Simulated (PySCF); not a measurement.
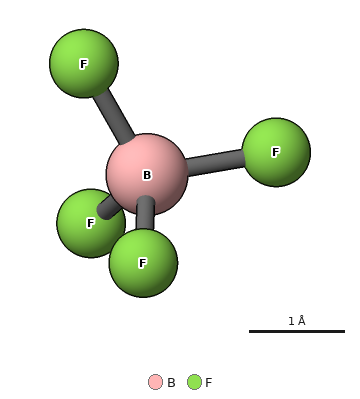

**Figure 1.** The starting structure (ball-and-stick view, seen at a tilt). Bond lengths as drawn: B–F 1.37 to 1.42 Å.

# Geometry relaxation, with input and output: BF$_{4}$

System: BF$_{4}$, multiplicity 2.
Method: PBE0-D3(BJ)/def2-SVP geometry optimisation, gas phase (PySCF 2.14.0).

**Input file**
```
{"job": {"xc": "PBE0", "basis": "def2-SVP", "d3": "d3bj", "grid": 2, "kind": "geom", "shake": 0.01}, "charge": 0, "multiplicity": 2}
B      0.020334    -0.025682     0.004162
F      0.064894    -1.045582    -0.906488
F     -1.299265     0.154139     0.487381
F      0.826707    -0.230093     1.102220
F      0.412280     1.110393    -0.707980
```

The first line tells a small driver script what to run in PySCF; the rest is the geometry in Å.

Hardware: 1 CPU thread, shared host.

Run as:
```bash
OMP_NUM_THREADS=1 python <driver script> task.json out
```

**What the program printed**
```
step   0  E = -423.53377566  max force = 0.011240
step   1  E = -423.53610667  max force = 0.029255
step   2  E = -423.54282583  max force = 0.044119
step   3  E = -423.54749059  max force = 0.029004
step   4  E = -423.54847627  max force = 0.010724
step   5  E = -423.54872015  max force = 0.005426
step   6  E = -423.54879034  max force = 0.001903
step   7  E = -423.54880434  max force = 0.002055
step   8  E = -423.54883033  max force = 0.001985
step   9  E = -423.54885655  max force = 0.001050
step  10  E = -423.54886987  max force = 0.000324
step  11  E = -423.54887296  max force = 0.000131
optimisation converged
```

**Trajectory as extended XYZ (Å, eV, eV/Å), 12 frames, from step=0 to step=11**
```
5
Properties=species:S:1:pos:R:3:forces:R:3 step=0 energy=-11524.94106
B     0.0203   -0.0257    0.0042   -0.1754   0.0752   0.4658
F     0.0649   -1.0456   -0.9065    0.1280  -0.3235  -0.0707
F    -1.2993    0.1541    0.4874    0.5780   0.2135  -0.2267
F     0.8267   -0.2301    1.1022   -0.2119  -0.1095  -0.2401
F     0.4123    1.1104   -0.7080   -0.3187   0.1444   0.0716
5
Properties=species:S:1:pos:R:3:forces:R:3 step=1 energy=-11525.00449
B     0.1005   -0.0006   -0.0998   -1.5043  -1.2989  -1.4853
F     0.6760   -0.7470    0.9257    0.2959   0.4237   0.8336
F     0.6789    1.0401   -0.6223    1.4124   0.9628  -0.3806
F    -0.4538   -0.8764   -0.9830    0.1098   0.2241   0.0646
F    -0.9686    0.5414    0.7582   -0.3138  -0.3117   0.9677
5
Properties=species:S:1:pos:R:3:forces:R:3 step=2 energy=-11525.18733
B     0.0784   -0.0014   -0.1250   -0.7155  -0.3664  -2.2687
F     0.6603   -0.7004    0.9412    0.1734   0.2123   0.9611
F     0.7313    1.0388   -0.6370    0.2371  -0.2008   0.2512
F    -0.4683   -0.8809   -1.0030    0.2803   0.5907   0.3962
F    -0.9689    0.5014    0.8025    0.0247  -0.2357   0.6602
5
Properties=species:S:1:pos:R:3:forces:R:3 step=3 energy=-11525.31426
B     0.0591   -0.0051   -0.1711   -0.0625   0.3312  -1.4914
F     0.6234   -0.6316    0.9744    0.5175  -0.4258   0.7419
F     0.7732    1.0225   -0.6470   -0.3336  -0.4917   0.2460
F    -0.4835   -0.8716   -1.0325    0.2224   0.3752   0.2880
F    -0.9393    0.4434    0.8549   -0.3438   0.2110   0.2155
5
Properties=species:S:1:pos:R:3:forces:R:3 step=4 energy=-11525.34109
B     0.0495   -0.0055   -0.1816    0.1585   0.3696  -0.5515
F     0.6420   -0.6249    0.9849    0.0690  -0.2226   0.3485
F     0.7783    1.0048   -0.6476   -0.2325  -0.1415   0.1273
F    -0.4842   -0.8589   -1.0393   -0.0235  -0.0243   0.0764
F    -0.9527    0.4420    0.8624    0.0285   0.0188  -0.0007
5
Properties=species:S:1:pos:R:3:forces:R:3 step=5 energy=-11525.34772
B     0.0529   -0.0051   -0.1901    0.0281   0.2790  -0.1352
F     0.6409   -0.6279    0.9950    0.0215  -0.1201   0.1017
F     0.7730    1.0085   -0.6486   -0.1004  -0.0903   0.0567
F    -0.4868   -0.8586   -1.0397    0.0123  -0.0757   0.0087
F    -0.9471    0.4407    0.8621    0.0385   0.0071  -0.0319
5
Properties=species:S:1:pos:R:3:forces:R:3 step=6 energy=-11525.34963
B     0.0526   -0.0008   -0.1936   -0.0978   0.0607   0.0473
F     0.6394   -0.6350    0.9960   -0.0027  -0.0250   0.0340
F     0.7675    1.0118   -0.6483    0.0154   0.0175  -0.0118
F    -0.4829   -0.8632   -1.0378    0.0140  -0.0157  -0.0051
F    -0.9436    0.4449    0.8625    0.0711  -0.0375  -0.0644
5
Properties=species:S:1:pos:R:3:forces:R:3 step=7 energy=-11525.35001
B     0.0514    0.0011   -0.1943   -0.1057   0.0293   0.0648
F     0.6377   -0.6370    0.9967    0.0209  -0.0151   0.0280
F     0.7663    1.0132   -0.6491    0.0238   0.0158  -0.0102
F    -0.4814   -0.8644   -1.0372    0.0096  -0.0013  -0.0136
F    -0.9411    0.4447    0.8627    0.0514  -0.0287  -0.0690
5
Properties=species:S:1:pos:R:3:forces:R:3 step=8 energy=-11525.35072
B     0.0478    0.0048   -0.1941   -0.1021  -0.0137   0.0460
F     0.6372   -0.6411    0.9982    0.0363   0.0095   0.0200
F     0.7643    1.0152   -0.6501    0.0346   0.0069   0.0008
F    -0.4795   -0.8658   -1.0361    0.0059   0.0198  -0.0146
F    -0.9369    0.4446    0.8608    0.0253  -0.0225  -0.0521
5
Properties=species:S:1:pos:R:3:forces:R:3 step=9 energy=-11525.35143
B     0.0415    0.0089   -0.1938   -0.0540  -0.0287   0.0168
F     0.6388   -0.6432    1.0007    0.0444   0.0070   0.0166
F     0.7640    1.0153   -0.6504    0.0271   0.0026   0.0080
F    -0.4789   -0.8659   -1.0359   -0.0041   0.0220  -0.0147
F    -0.9326    0.4425    0.8583   -0.0133  -0.0029  -0.0266
5
Properties=species:S:1:pos:R:3:forces:R:3 step=10 energy=-11525.35180
B     0.0376    0.0106   -0.1933   -0.0147  -0.0166  -0.0085
F     0.6424   -0.6433    1.0024    0.0166   0.0059   0.0061
F     0.7650    1.0142   -0.6497    0.0154  -0.0005   0.0095
F    -0.4803   -0.8648   -1.0363   -0.0011   0.0116  -0.0067
F    -0.9317    0.4409    0.8556   -0.0162  -0.0004  -0.0004
5
Properties=species:S:1:pos:R:3:forces:R:3 step=11 energy=-11525.35188
B     0.0367    0.0105   -0.1934    0.0026  -0.0012   0.0000
F     0.6440   -0.6418    1.0028    0.0003  -0.0026   0.0012
F     0.7663    1.0130   -0.6491    0.0035   0.0020   0.0055
F    -0.4816   -0.8640   -1.0369    0.0002   0.0024  -0.0045
F    -0.9325    0.4399    0.8553   -0.0067  -0.0007  -0.0021
```

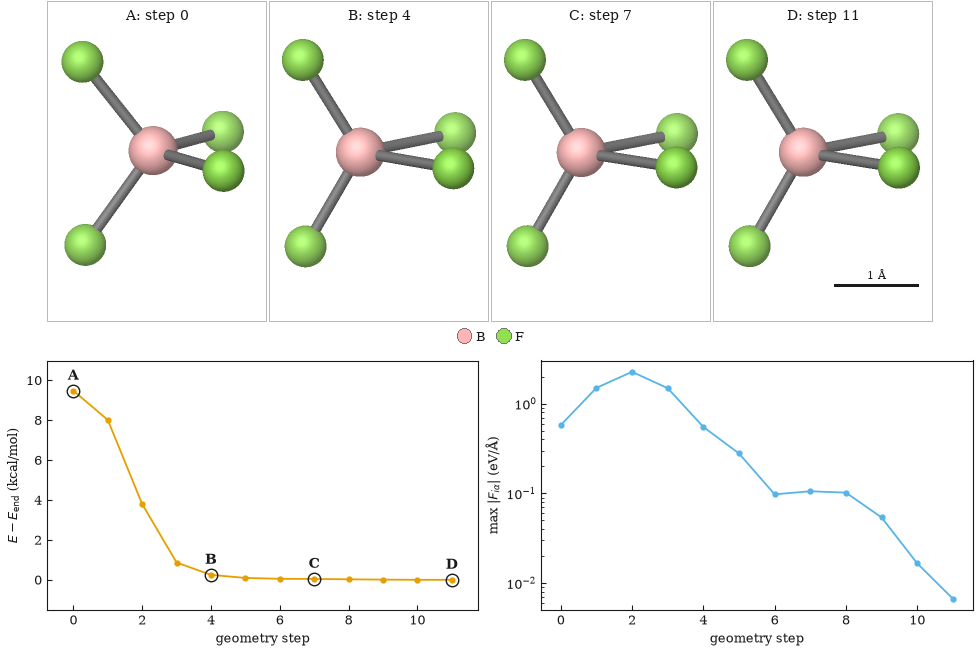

**Figure 2.** Frames of the relaxation (ball-and-stick view, seen at a tilt) above the curves, on which the letters mark them (steps are counted from 0).

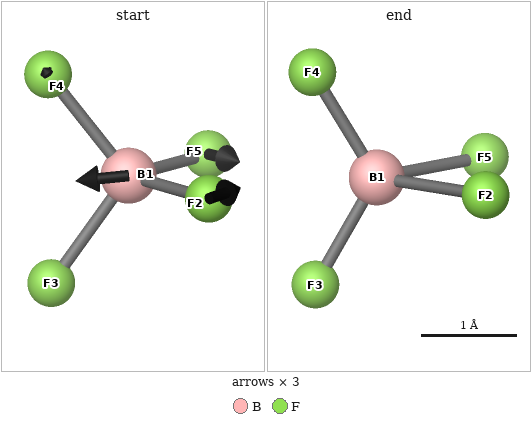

**Figure 3.** Before (left) and after (right) the relaxation, at one scale (ball-and-stick view, seen at a tilt). The black arrows give the displacements, magnified 3 times. The largest move after the best rigid fit is that of B1, 0.19 Å. Largest moves by element: B 0.19 Å, F 0.18 Å. Among the contacts that change: B1–F2 1.368 → 1.492 Å, B1–F3 1.417 → 1.321 Å, B1–F5 1.397 → 1.491 Å, B1–F4 1.378 → 1.321 Å. Among the angles that change: F2–B1–F5 104.9° → 80.0°, F3–B1–F4 107.0° → 119.9°, F3–B1–F5 109.4° → 112.5°. The energy falls by 9.47 kcal/mol in 11 geometry steps. Largest force component: 0.58 eV/Å at the start, 0.0067 eV/Å at the end. (Atoms are counted from 1 in the order of the input.)

**Summary**

```csv
quantity,value
outcome,converged
total energy,−423.548873 hartree
⟨S²⟩,0.755
dipole moment,0.87 D
point group,C2v
wall time,44 s
peak memory,0.37 GiB
```

Hardware: one thread of Arm Neoverse V2. The machine was shared with other jobs.
